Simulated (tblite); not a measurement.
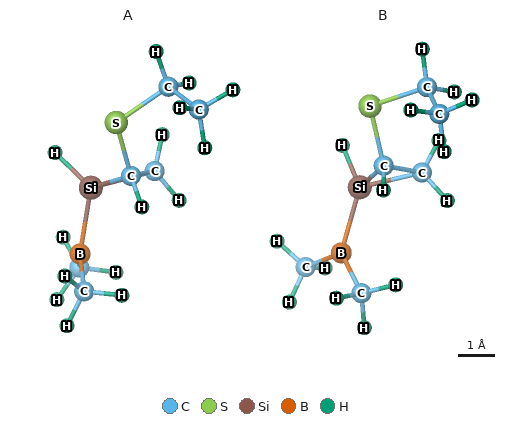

Two geometries of C6H15BSSi, drawn at one scale. One is the start of a relaxation, the other its converged end. A ball-and-stick model, seen from a free direction.

The calculation used tblite, GFN2-xTB geometry optimisation, gas phase. 

### Which geometry has the lower energy?

Structure B is the relaxed one. The atom that moves furthest after the best rigid fit is an H atom (1.38 Å). By element the largest moves are H 1.38 Å, C 0.87 Å, S 0.70 Å, Si 0.51 Å, B 0.18 Å. Some distances before and after: C–Si 1.863 → 1.925 Å, C–Si 1.850 → 1.910 Å, C–H 1.118 → 1.081 Å, C–S 1.799 → 1.833 Å. Among the angles between lasting bonds that change: C–Si–H 120.7° → 107.7°, C–Si–H 119.6° → 107.6°, B–Si–H 118.5° → 128.6°. Among other motions, torsion angles change about B–Si by about 55°, B–C by about 55°. The energy falls by 0.844 eV in 155 geometry steps. The run took 1.8 s on 1 thread of Arm Neoverse V1, with other jobs on the host.
